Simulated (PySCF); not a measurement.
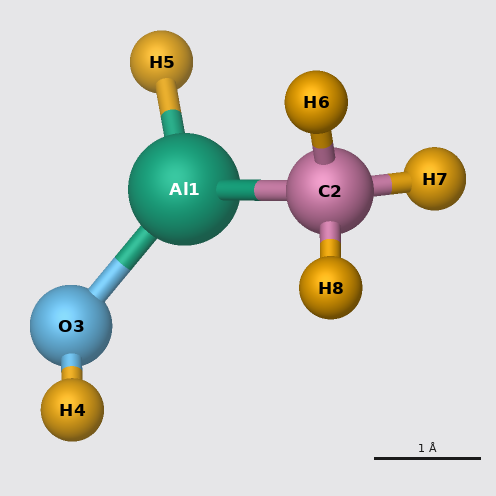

The view is orthographic, and the bar gives the scale. The geometry was computed by an optimisation with PBE0-D4/def2-TZVP. No frequency run is at hand to confirm it as a minimum.

Write Cartesian coordinates in Å in the frame of the picture: x to the right, y up, z towards the viewer, origin at the mean of the atomic positions.

```xyz
8
CH5AlO
Al  -0.50   0.28  -0.68
C    0.88   0.26   0.70
O   -1.58  -1.02  -0.90
H   -1.57  -1.82  -0.37
H   -0.72   1.48  -1.68
H    0.75   1.10   1.38
H    1.87   0.38   0.25
H    0.88  -0.66   1.29
```

Time and hardware: the PBE0-D4/def2-TZVP run behind this (8 atoms in its input) needed 94 s of wall time on 4 threads of Arm Neoverse V2. The host was shared, so the time is rough.
